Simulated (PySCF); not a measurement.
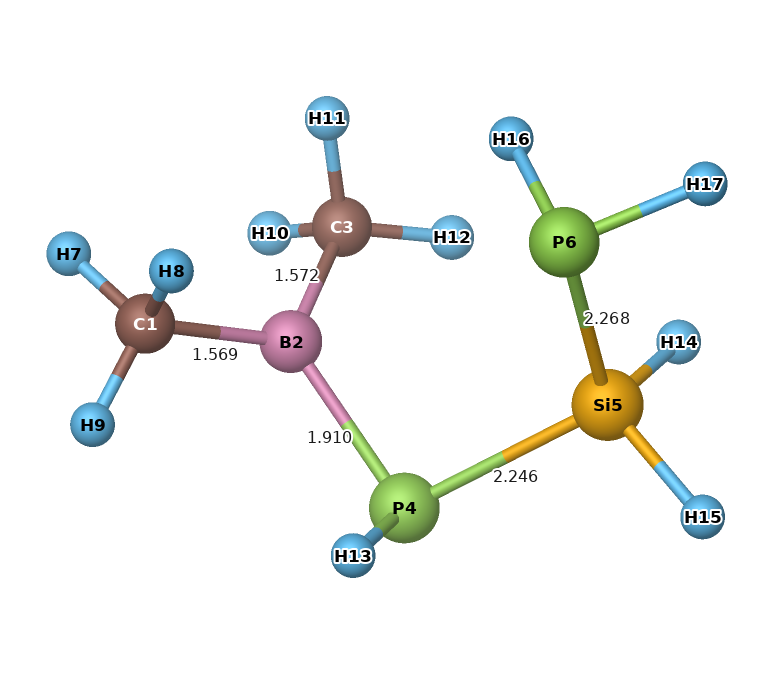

Bond lengths are marked in Å; every bond is drawn as one stick. Computed geometry: PBE0-D3(BJ)/def2-SVP optimisation. No frequency run is at hand to confirm it as a minimum.

Question: Assign a bond order to each marked bond.

Answer: C1–B2 single; B2–C3 single; B2–P4 single; P4–Si5 single; Si5–P6 single.

Question: Give the structure as SMILES.

Answer: CB(C)P[SiH2]P

Time and hardware: the PBE0-D3(BJ)/def2-SVP geometry optimisation behind this (17 atoms in its input) needed 3.6 min of wall time on one thread (processor not recorded).
